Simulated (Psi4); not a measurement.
# C2H4N (SMILES [H]/[C]=N/C) at UHF/3-21G

Aim: the energy change on altering one bond length of C2H4N at UHF/3-21G, from 2 runs. 

The calculation is run with Psi4 1.11.

4 further runs of the same task are left out: 3 that didn't finish, 1 set aside as unsound or not needed.

**1. The system as given**

C2H4N: 7 atoms, total charge 0, spin state doublet. SMILES: `[H]/[C]=N/C`. The coordinates come from a GFN2-xTB relaxation.

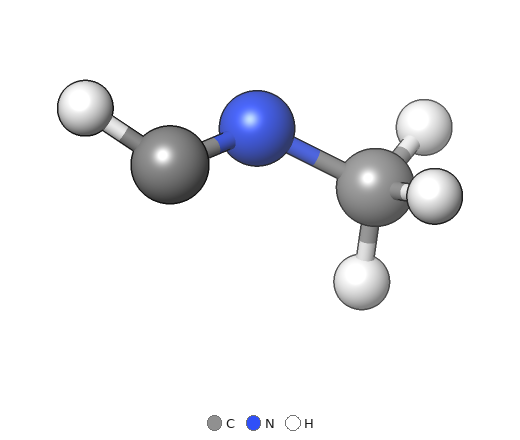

The structure, seen from a chosen angle (carbon grey, nitrogen blue, hydrogen white).

**2. Energy and gradient at UHF/3-21G**

Input file input.in:

```
memory 1600 mb

molecule system {
  0 2
  C     -2.33207322    -1.10643465    -1.40952782
  N     -1.18357327     0.01154623     0.27812989
  C      1.45301042     0.49934123     0.54420333
  H     -4.36014619    -1.32237365    -1.33182228
  H      2.51900492    -1.25814186     0.74150963
  H      1.70723527     1.62918958     2.24994572
  H      2.19656096     1.54687311    -1.07243847
  units au
  symmetry c1
  no_reorient
  no_com
}

set {
  basis         3-21G
  reference     uhf
  puream        true
  e_convergence 1e-09
  d_convergence 1e-08
  scf_type      pk
  maxiter       200
}

e, wfn = gradient("scf", return_wfn=True)
oeprop(wfn, "WIBERG_LOWDIN_INDICES", "MULLIKEN_CHARGES", "MAYER_INDICES")
```

Launch:

```
$ psi4 input.in input.out -n 1
```

input.out:

```text
[...]
  Running in c1 symmetry.
[...]
  Nuclear repulsion =   65.905959982393142
[...]
  Multiplicity = 2
[...]
  Nalpha       = 12
  Nbeta        = 11
[...]
    Number of basis functions: 35
[...]
   @UHF iter   1:  -131.64641152326155   -7.72861e-01   5.76094e-03 ADIIS/DIIS
[...]
   @UHF iter  21:  -131.67921800437514   -1.19371e-12   6.29425e-09 DIIS
[...]
   @S^2 Observed:                8.685052801E-01
[...]
    Orbital Energies [Eh]
    ---------------------
    Alpha Occupied:
       1A    -15.492191     2A    -11.225258     3A    -11.205203
       4A     -1.247378     5A     -0.989364     6A     -0.773450
       7A     -0.659546     8A     -0.605593     9A     -0.600789
      10A     -0.525159    11A     -0.431822    12A     -0.328818
    Alpha Virtual:
      13A      0.173547    14A      0.287241    15A      0.324116
      16A      0.343570    17A      0.371680    18A      0.415018
      19A      0.549889    20A      0.883794    21A      0.920025
      22A      0.959137    23A      1.018279    24A      1.024776
      25A      1.160501    26A      1.232658    27A      1.308962
[...]
  @UHF Final Energy:  -131.67921800437514
   => Energetics <=
    Nuclear Repulsion Energy =             65.9059599823931421
    One-Electron Energy =                -307.5660219458842448
    Two-Electron Energy =                 109.9808439591159583
    Total Energy =                       -131.6792180043751443
  UHF NO Occupations:
  HONO-2 :   10  A 1.9984778
  HONO-1 :   11  A 1.9413843
[...]
 Multipole Moments:
 ------------------------------------------------------------------------------------
     Multipole            Electronic (a.u.)      Nuclear  (a.u.)        Total (a.u.)
 ------------------------------------------------------------------------------------
 L = 1.  Multiply by 2.5417464519 to convert [e a0] to [Debye]
 Dipole X            :         11.8492233          -11.4967347            0.3524886
 Dipole Y            :          2.9196999           -2.9661897           -0.0464898
 Dipole Z            :          2.5075713           -2.6578431           -0.1502718
 Magnitude           :                                                    0.3859937
[...]
  -Total Gradient:
     Atom            X                  Y                   Z
    ------   -----------------  -----------------  -----------------
       1        0.009774194399    -0.003170444140    -0.006978130756
       2        0.017790540487     0.003246432057     0.000427435144
       3       -0.028348635046    -0.008247813091    -0.006765449608
       4        0.001324960521     0.005990901798     0.009951499806
       5        0.002132674041    -0.005518902991     0.000813087975
       6       -0.003544721253     0.004260296969     0.007253329685
       7        0.000870986850     0.003439529399    -0.004701772246
[...]
  Mulliken Charges: (a.u.)
   Center  Symbol    Alpha    Beta     Spin     Total
       1     C     3.56487  2.35819  1.20668  0.07694
       2     N     3.66229  3.92975 -0.26746 -0.59204
       3     C     3.22153  3.15148  0.07005 -0.37301
       4     H     0.40454  0.37535  0.02919  0.22012
       5     H     0.38080  0.39794 -0.01713  0.22126
       6     H     0.38127  0.39016 -0.00889  0.22857
       7     H     0.38469  0.39715 -0.01246  0.21817
   Total alpha = 12.00000, Total beta = 11.00000, Total charge = -0.00000
  Mayer Bond Indices:
[...]
```

Run time: 1.8 s. Hardware: 1 thread of Intel Xeon Platinum 8488C (Sapphire Rapids), shared host; peak memory 0.18 GiB.

**3. The distorted shape**

Input file input.inp:

```
memory 1600 mb

molecule {
  0 2
  C     -1.443318    -0.624211    -0.767005
  N     -0.835558    -0.032601     0.126065
  C      0.768900     0.264240     0.287980
  H     -2.516528    -0.738481    -0.725885
  H      1.333000    -0.665780     0.392390
  H      0.903430     0.862130     1.190620
  H      1.162370     0.818570    -0.567510
  symmetry c1
  no_reorient
  no_com
}

set reference uhf
set puream true
set e_convergence 1e-09
set d_convergence 1e-08
set scf_type pk
set maxiter 200

e_tot, wfn = gradient('scf/3-21G', return_wfn=True)
oeprop(wfn, 'QUADRUPOLE', 'MULLIKEN_CHARGES', 'WIBERG_LOWDIN_INDICES')
```

Launch:

```
$ psi4 input.inp input.out -n 1
```

input.out (excerpt; [...] marks lines left out):

```text
[...]
  Running in c1 symmetry.
[...]
  Nuclear repulsion =   62.548735438184266
[...]
  Multiplicity = 2
[...]
  Nalpha       = 12
  Nbeta        = 11
[...]
    Number of basis functions: 35
[...]
   @UHF iter   1:  -131.63663867376212   -1.10211e+00   5.45892e-03 ADIIS/DIIS
[...]
   @UHF iter  21:  -131.66815043256247   -2.55795e-13   5.81466e-09 DIIS
[...]
   @S^2 Observed:                8.791344993E-01
[...]
  @UHF Final Energy:  -131.66815043256247
   => Energetics <=
    Nuclear Repulsion Energy =             62.5487354381842664
    One-Electron Energy =                -301.0087173817996700
    Two-Electron Energy =                 106.7918315110529193
    Total Energy =                       -131.6681504325624701
  UHF NO Occupations:
  HONO-2 :   10  A 1.9960440
  HONO-1 :   11  A 1.9387493
[...]
  -Total Gradient:
     Atom            X                  Y                   Z
    ------   -----------------  -----------------  -----------------
       1       -0.002930492641    -0.002800338379    -0.003917673401
       2       -0.060382681134    -0.019305817983    -0.020787692555
       3        0.031267058369     0.009193705282     0.009440257508
       4        0.001236581893     0.005407179997     0.009080268460
       5        0.011153139255    -0.003304604017     0.001814263548
       6        0.009655485568     0.006035628589     0.007690085792
       7        0.010000908691     0.004774246511    -0.003319509352
[...]
 Multipole Moments:
 ------------------------------------------------------------------------------------
     Multipole            Electronic (a.u.)      Nuclear  (a.u.)        Total (a.u.)
 ------------------------------------------------------------------------------------
[...]
  Mulliken Charges: (a.u.)
   Center  Symbol    Alpha    Beta     Spin     Total
       1     C     3.57447  2.36333  1.21114  0.06220
       2     N     3.59603  3.93728 -0.34124 -0.53331
       3     C     3.28914  3.13890  0.15024 -0.42804
       4     H     0.39898  0.37989  0.01909  0.22113
       5     H     0.38183  0.39533 -0.01350  0.22285
       6     H     0.37564  0.39029 -0.01465  0.23407
       7     H     0.38392  0.39499 -0.01107  0.22110
   Total alpha = 12.00000, Total beta = 11.00000, Total charge = -0.00000
  Wiberg Bond Indices using Orthogonal Lowdin Orbitals:
[...]
```

Run time: 1.8 s. Hardware: 1 thread of Intel Xeon Platinum 8488C (Sapphire Rapids), shared host; peak memory 0.18 GiB.

**4. What came out**

Level: UHF/3-21G.

```
                                                         quantity          value
                                        first shape: total energy  -131.67922 Eh
                                       first shape: dipole moment         0.98 D
                  first shape: HOMO energy (highest over α and β)       -8.95 eV
                   first shape: LUMO energy (lowest over α and β)        3.82 eV
                                                first shape: ⟨S²⟩          0.869
                            first shape: largest force on an atom     1.558 eV/Å
                                    distorted shape: total energy  -131.66815 Eh
                                   distorted shape: dipole moment         1.30 D
              distorted shape: HOMO energy (highest over α and β)       -8.68 eV
               distorted shape: LUMO energy (lowest over α and β)        3.84 eV
                                            distorted shape: ⟨S²⟩          0.879
                        distorted shape: largest force on an atom     3.431 eV/Å
energy change with the N2–C3 bond stretched from 1.426 to 1.640 Å       0.301 eV
```

With the N2–C3 bond stretched from 1.426 to 1.640 Å the energy rises by 0.30 eV (6.9 kcal/mol). The first shape isn't relaxed at this level, so the change isn't measured from a minimum. The largest force (first shape) is 1.56 eV/Å: the shape isn't a stationary point for this species at this level. ⟨S²⟩ (first shape) is 0.87 where a pure doublet has 0.75: the reference is spin-contaminated. Mulliken charges (first shape) run from -0.59 on N2 to +0.23 on H6; they depend strongly on the basis. ⟨S²⟩ (distorted shape) is 0.88 where a pure doublet has 0.75: the reference is spin-contaminated.
